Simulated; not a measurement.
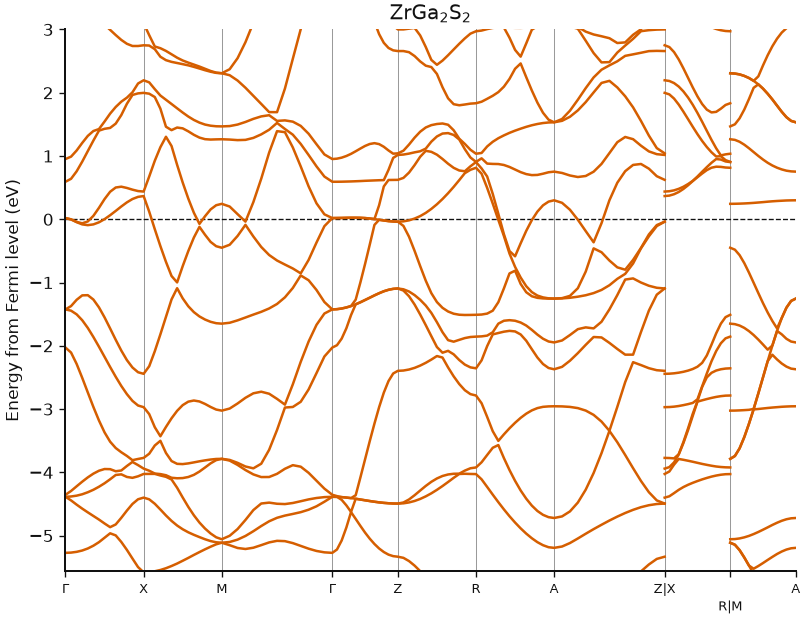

Band structure. Energies are counted from the Fermi level.

> Which Bravais lattice do the labels of the path belong to?

A primitive tetragonal lattice: the path Γ–X–M–Γ–Z–R–A–Z|X–R|M–A runs through the special points of its Brillouin zone.

System: ZrGa2S2, space group P4mm (No. 99), 5 atoms in the cell.

Space group P4mm (No. 99). a = 4.555 Å, b = 4.555 Å, c = 5.429 Å, α = 90.00°, β = 90.00°, γ = 90.00°
```tsv
atom	site	symmetry	x	y	z
Zr	1b	4mm	0.5000	0.5000	0.5497
Ga	2c	2mm.	0.5000	0.0000	0.9179
S	2c	2mm.	0.5000	0.0000	0.3510
```

Method: DFT PBE, scalar-relativistic, plane waves, PAW, no spin polarisation, 8×8×8 k mesh, 420 eV cutoff, Gaussian smearing of 0.1 eV.

> Is there a gap at the Fermi level?

A metal: bands cross the Fermi level along this path.

The structure is an invented one, so it need not be a known or stable phase.

Run time: the PBE single point behind this (5 atoms in its input) needed 1.9 min of wall time on one thread of Arm Neoverse V2, with a peak memory of 0.61 GiB. The host was shared, so the time is rough. The program was a development build.
